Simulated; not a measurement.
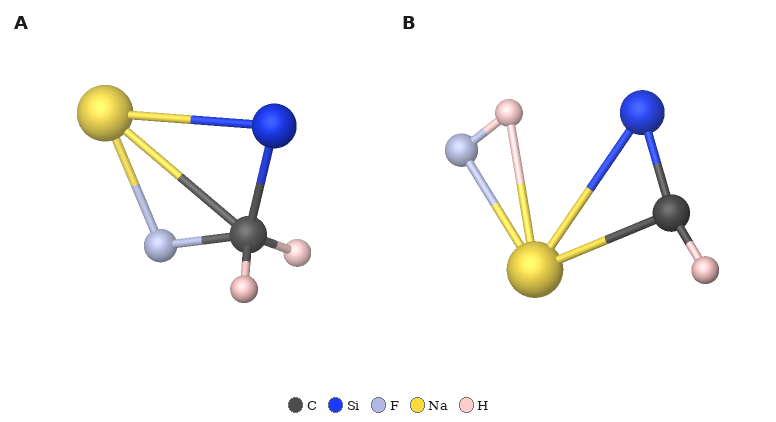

2 stationary structures of one formula. Geometries: PBE0-D4/def2-TZVP. Electronic energies: RHF-CCSD(T) (frozen core)/def2-TZVPP, without zero-point energy. No frequency run is at hand to confirm each as a minimum.

### Which structure is the most stable?

B is lowest (Cs); A lies 0.797 eV above it (Cs).

Give E(B) − E(A) in eV at these levels too: PBE0-D4/def2-TZVPP; B3LYP-D4/def2-TZVPP; RHF-CCSD(T) (frozen core)/def2-TZVPP; ωB97M-V/def2-TZVPP; PBE0-D4/def2-TZVP; PBE-D4/def2-TZVPP; r2SCAN-D4/def2-TZVPP.

```tsv
level	E(B) − E(A) (eV)
PBE0-D4/def2-TZVPP	−0.494
B3LYP-D4/def2-TZVPP	−0.489
RHF-CCSD(T) (frozen core)/def2-TZVPP	−0.797
ωB97M-V/def2-TZVPP	−0.522
PBE0-D4/def2-TZVP	−0.457
PBE-D4/def2-TZVPP	−0.530
r2SCAN-D4/def2-TZVPP	−0.659
```

Timing: 14 timed runs behind this (inputs of 6 atoms) needed 1.9 to 63 s of wall time each (median 4.3 s), on 2 threads of Arm Neoverse V1. The hosts were shared, and the program was a development build.
